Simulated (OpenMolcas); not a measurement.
## Single-point calculation of C₂H₂ (charge +1) (part 1 of 2)

- system: C₂H₂, charge +1, multiplicity 2
- method: MRCI/STO-3G (OpenMolcas 26.06)

The geometry is that of the parent species in another charge or spin state. The geometry comes from this level: PBE0-D4/def2-TZVP.

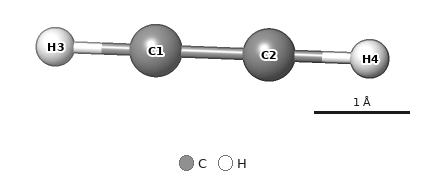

Fig. 1: The structure (ball-and-stick view, seen at a tilt; atoms are numbered from 1 in the order of the input).

Input file:
```
&GATEWAY
  BASLIB
  $CurrDir
  BASISSET
  C.STO-3G....
  C1 0.155500 -0.542100 0.200400 angstrom
  C2 -0.155500 0.542100 -0.200400 angstrom
  End of Basis
  BASISSET
  H.STO-3G....
  H3 0.432200 -1.506500 0.556900 angstrom
  H4 -0.432200 1.506500 -0.556900 angstrom
  End of Basis

&SEWARD

&RASSCF
  FILEORB
  $CurrDir/step2.RasOrb
  SPIN
  2
  NACTEL
  3 0 0
  INACTIVE
  5
  RAS2
  3
  ORBLISTING
  Nothing

&MOTRA
  LUMORB
  FROZEN
  2

&GUGA
  ELECTRONS
  9
  SPIN
  2
  INACTIVE
  3
  ACTIVE
  3
  CIALL
  1

&MRCI
  SDCI
```

Launch command:
```bash
export MOLCAS_MEM=1860
pymolcas step5.inp > step5.log
```

Output:
```
--- Start Module: gateway ---

                                              &GATEWAY

                       available to each process: 1.9 GB of memory, 1 thread

 Basis Set     1 Label: C.STO-3G....
 Basis set is read from library:.
 basistype.tbl is not found

 Basis Set     2 Label: H.STO-3G....
 Basis set is read from library:.
 basistype.tbl is not found

++    Symmetry information:
      ---------------------

                    Character Table for C1

                             E
                    a        1  x, y, xy, Rz, z, xz, Ry, yz, Rx, I
--

++    Basis set information:
      ----------------------

      Basis set label: C.STO-3G.........

      Electronic valence basis set:
      ------------------
      Associated Effective Charge   6.000000 au
      Associated Actual Charge      6.000000 au
      Nuclear Model: Point charge

      Shell  nPrim  nBasis  Cartesian Spherical Contaminant
         s       6       2        X
         p       3       1        X

      Basis set label: H.STO-3G.........

      Electronic valence basis set:
      ------------------
      Associated Effective Charge   1.000000 au
      Associated Actual Charge      1.000000 au
      Nuclear Model: Point charge

      Shell  nPrim  nBasis  Cartesian Spherical Contaminant
         s       3       1        X
--

++    Molecular structure info:
      -------------------------

                    ************************************************
                    **** Cartesian Coordinates / bohr, angstrom ****
                    ************************************************

     Center  Label                x              y              z                     x              y              z
        1      C1               0.293852      -1.024421       0.378701              0.155500      -0.542100       0.200400
        2      C2              -0.293852       1.024421      -0.378701             -0.155500       0.542100      -0.200400
        3      H3               0.816740      -2.846872       1.052388              0.432200      -1.506500       0.556900
        4      H4              -0.816740       2.846872      -1.052388             -0.432200       1.506500      -0.556900

                    ***************************************
                    *    InterNuclear Distances / bohr    *
                    ***************************************

               1 C1            2 C2            3 H3            4 H4
    1 C1       0.000000
    2 C2       2.262036        0.000000
    3 H3       2.012112        4.274148        0.000000
    4 H4       4.274148        2.012112        6.286260        0.000000

                    *******************************************
                    *    InterNuclear Distances / angstrom    *
                    *******************************************

               1 C1            2 C2            3 H3            4 H4
    1 C1       0.000000
    2 C2       1.197018        0.000000
    3 H3       1.064764        2.261782        0.000000
    4 H4       2.261782        1.064764        3.326546        0.000000

                    **************************************
                    *    Valence Bond Angles / degree    *
                    **************************************
                          Atom centers                 Phi
                      2 C2       1 C1       3 H3       180.00
                      1 C1       2 C2       4 H4       180.00

           ***************************************************************
           *              Valence Dihedral Angles / degree               *
           ***************************************************************
                    Atom centers                       Phi1     Phi2     Theta
           3 H3       1 C1       2 C2       4 H4        180.00   180.00   180.00
--

            Nuclear Potential Energy             24.84540481 au

--- Stop Module: gateway /rc=_RC_ALL_IS_WELL_ ---

--- Start Module: seward ---

                                              &SEWARD

                       available to each process: 1.9 GB of memory, 1 thread

               SEWARD will generate:
                  Multipole Moment integrals up to order  2
                  Kinetic Energy integrals
                  Nuclear Attraction integrals (point charge)
                  One-Electron Hamiltonian integrals
                  Velocity integrals
                  Orbital angular momentum around ( -0.0000   0.0000  -0.0000 )
                  Velocity quadrupole around ( -0.0000   0.0000  -0.0000 )
                  Two-Electron Repulsion integrals

                   Integrals are discarded if absolute value <: 1.00E-14
                   Integral cutoff threshold is set to       <: 1.00E-16

            Nuclear Potential Energy             24.84540481 au

      Basis set specifications :
      Symmetry species         a
      Basis functions           12

--- Stop Module: seward /rc=_RC_ALL_IS_WELL_ ---

--- Start Module: rasscf ---

                                              &RASSCF

                       available to each process: 1.9 GB of memory, 1 thread

      Header of the ONEINT file:
      --------------------------

      OrdInt status: non-squared

      Cartesian coordinates in angstrom:
      -----------------------------------------------------
      No.  Label        X            Y            Z
      -----------------------------------------------------
       1   C1         0.15550000  -0.54210000   0.20040000
       2   C2        -0.15550000   0.54210000  -0.20040000
       3   H3         0.43220000  -1.50650000   0.55690000
       4   H4        -0.43220000   1.50650000  -0.55690000
      -----------------------------------------------------
      Nuclear repulsion energy =   24.84540481

++    Wave function specifications:
      -----------------------------

      Number of closed shell electrons          10
      Number of electrons in active shells       3
      Max number of holes in RAS1 space          0
      Max nr of electrons in RAS3 space          0
      Number of inactive orbitals                5
      Number of active orbitals                  3
      Number of secondary orbitals               4
      Spin quantum number                      0.5
      State symmetry                             1
--

++    Orbital specifications:
      -----------------------

      Symmetry species                           1
                                                 a
      Frozen orbitals                            0
      Inactive orbitals                          5
      Active orbitals                            3
      RAS1 orbitals                              0
      RAS2 orbitals                              3
      RAS3 orbitals                              0
      Secondary orbitals                         4
      Deleted orbitals                           0
      Number of basis functions                 12
--

++    CI expansion specifications:
      ----------------------------

      Number of CSFs                             8
      Number of determinants                     9
      Number of root(s) required                 1
      Root chosen for geometry opt.              1
      CI root used                               1

      highest root included in the CI            1
      max. size of the explicit Hamiltonian      8
--

++    Optimization specifications:
      ----------------------------

      RASSCF algorithm: Conventional
      Maximum number of macro iterations       200
      Maximum number of SX iterations          100
      Threshold for RASSCF energy            1.000E-08
      Threshold for max MO rotation          1.000E-01
      Threshold for max BLB element          1.000E-04
      Level shift parameter                  5.000E-01
      Make Quasi-Newton update
--

      The MO-coefficients are taken from the file:
      step2.RasOrb
      Title: RASSCF average (pseudo-natural) orbitals

      Total molecular charge    1.00

      ************************************************************************************************************************
      *                                            Wave function control section                                             *
      ************************************************************************************************************************

                                         RASSCF iterations: Energy and convergence statistics
                                         ----------------------------------------------------

          iter iter root      energy       change     param      element    value   shift minimum  type update hh:mm:ss
 Nr of preliminary CI iterations:   1
        1   1    2    1   -75.55854989    0.00E+00  -1.30E-06    4  12 1 -4.59E-06   0.06   0.00    SX    NO    0:00:00
        2   1    2    1   -75.55854989   -1.44E-11  -3.44E-07    4  12 1 -1.10E-06   0.06   0.00    SX    NO    0:00:00
        3   1    2    1   -75.55854989   -9.81E-13  -1.48E-07    4  12 1 -2.70E-07   0.06   0.00    SX    NO    0:00:00
        4   1    2    1   -75.55854989   -9.95E-14  -8.26E-08    6   9 1 -1.23E-07   0.06   0.00    SX    NO    0:00:00
      Convergence after  4 iterations
        5   1    2    1   -75.55854989   -5.68E-14  -8.26E-08    6   9 1 -6.85E-08   0.06   0.00    SX    NO    0:00:00

      ************************************************************************************************************************
                                                      Wave function printout:
                       occupation of active orbitals, and spin coupling of open shells (u,d: Spin up or down)
      ************************************************************************************************************************

      Note: transformation to natural orbitals
      has been made, which may change the order of the CSFs.

      printout of CI-coefficients larger than  0.05 for root  1
      energy=     -75.558550
      conf/sym  111     Coeff  Weight
             1  2u0  -0.98100 0.96237
             8  0u2  -0.19400 0.03763

      Natural orbitals and occupation numbers for root  1
      sym 1:   1.924731   1.000000   0.075269

      ************************************************************************************************************************
      *                                                    Final results                                                     *
      ************************************************************************************************************************

++    Final optimization conditions:
      ------------------------------

      Average CI energy                             -75.55854989
      RASSCF energy for state  1                    -75.55854989
      Super-CI energy                                -0.00000000
      RASSCF energy change                           -0.00000000
      Max change in MO coefficients              -6.428E-08
      Max non-diagonal density matrix element    -8.256E-08
      Maximum BLB matrix element                 -6.849E-08
      (orbital pair   6,   9 in symmetry   1)
      Norm of electronic gradient            7.860E-08
--

      Final state energy(ies):
      ------------------------

::    RASSCF root number  1 Total energy:    -75.55854989
      Von Neumann Entropy (Root   1) =  0.73134

      Mulliken population analysis for root number:  1
      -----------------------------------------------

++    Molecular charges:
      ------------------

      Mulliken charges per centre
      ---------------------------

                C1      C2      H3      H4
      Total    5.7819  5.7819  0.7181  0.7181

      N-E      0.2181  0.2181  0.2819  0.2819

      Total electronic charge=   13.000000

      Total            charge=    1.000000
--

      Expectation values of various properties for root number:  1
      -----------------------------------------------------------

++    Molecular properties:
      ---------------------

      Charge (e):
                      =    1.0000
      Dipole Moment (debye):
      Origin of the operator (angstrom)=   -0.0000    0.0000   -0.0000
                   X= -4.9053E-08               Y=  2.0869E-07               Z= -7.2572E-08           Total=  2.2633E-07
      Center of Charge (angstrom)
                     X=   -0.00000001               Y=    0.00000004               Z=   -0.00000002
      Quadrupole Moment (debye*angstrom):
      Origin of the operator (angstrom)=   -0.0000    0.0000   -0.0000
                  XX= -1.0164E+01              XY= -1.7733E+00              XZ=  1.2236E+00              YY= -3.6962E+00
                  YZ= -2.1126E+00              ZZ= -9.0711E+00
      In traceless form (debye*angstrom)
                  XX= -3.7805E+00              XY= -2.6599E+00              XZ=  1.8354E+00              YY=  5.9214E+00
                  YZ= -3.1689E+00              ZZ= -2.1409E+00
--

      Mulliken spin population analysis for root number:  1
      ---------------------------------------------------

++    Molecular charges:
      ------------------

      Mulliken spin population per centre
      ---------------------------

                C1      C2      H3      H4
      Total    0.5000  0.5000 -0.0000 -0.0000

      Total electronic spin=    1.000000
--

      Average orbitals are written to the RASORB file
      Natural orbitals for root   1 are written to the RASORB.1 file
      Spin density orbitals for root   1 are written to the SPDORB.1 file

--- Stop Module: rasscf /rc=_RC_ALL_IS_WELL_ ---

--- Start Module: motra ---

                                               &MOTRA

                       available to each process: 1.9 GB of memory, 1 thread

      *** WARNING: Default frozen orbitals is overwritten by user input.
      *** Default values:   2

      Header of the integral files:

      Header of MO coefficients source file:
      * RASSCF average (pseudo-natural) orbitals

      Cartesian coordinates in angstrom:
      -----------------------------------------------------
      No.  Label        X            Y            Z
      -----------------------------------------------------
       1   C1         0.15550000  -0.54210000   0.20040000
       2   C2        -0.15550000   0.54210000  -0.20040000
       3   H3         0.43220000  -1.50650000   0.55690000
       4   H4        -0.43220000   1.50650000  -0.55690000
      -----------------------------------------------------
      Nuclear repulsion energy =   24.84540481

      Orbital specifications:
      -----------------------

      Symmetry species:              1
      Number of basis functions:    12
      Frozen orbitals:               2
      Deleted orbitals:              0
      Number of orbitals used:      10

       SYMMETRY  BASIS FUNCTIONS       ORBITALS      INTEGRALS   CPU(SEC)  I/O(SEC)
        1 1 1 1   12  12  12  12    10  10  10  10        1540       0.00      0.00

       TOTAL CPU TIME(SEC)    0.00TOTAL I/O TIME(SEC)    0.00
```

The OpenMolcas run behind this (4 atoms in its input) took 1.6 s of wall time on one thread of Arm Neoverse V2. The host was shared, so the time is rough.
